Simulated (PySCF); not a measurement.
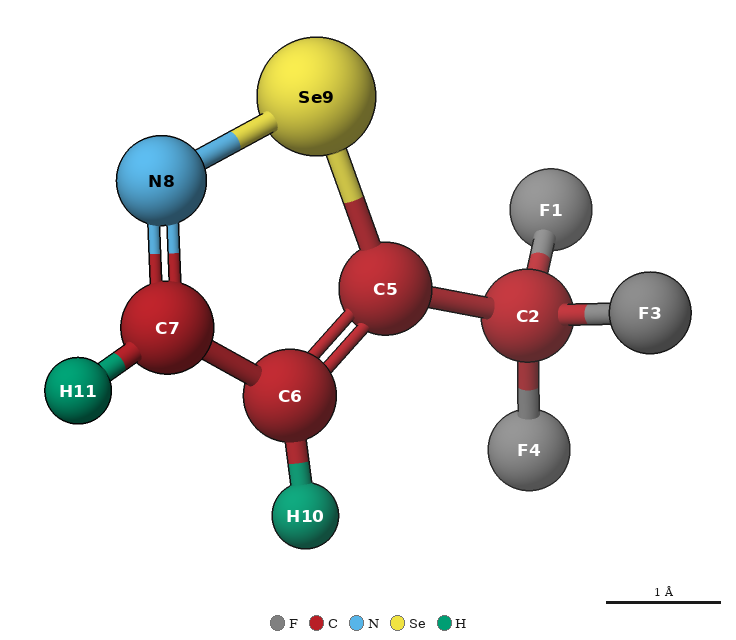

Geometry: an end point of a reaction path computed with GFN2-xTB.

List the bonds and their lengths.

```csv
bond,length (Å),order
F1–C2,1.343,single
C2–F3,1.346,single
C2–F4,1.339,single
C2–C5,1.483,single
C5–C6,1.369,aromatic
C5–Se9,1.851,aromatic
C6–C7,1.411,aromatic
C6–H10,1.075,single
C7–N8,1.303,aromatic
C7–H11,1.078,single
N8–Se9,1.768,aromatic
```

The PBE0/pcSseg-1 NMR shielding run behind this (11 atoms in its input) took 27 s of wall time on one thread of Arm Neoverse V2, with a peak memory of 0.92 GiB. The host was shared, so the time is rough.
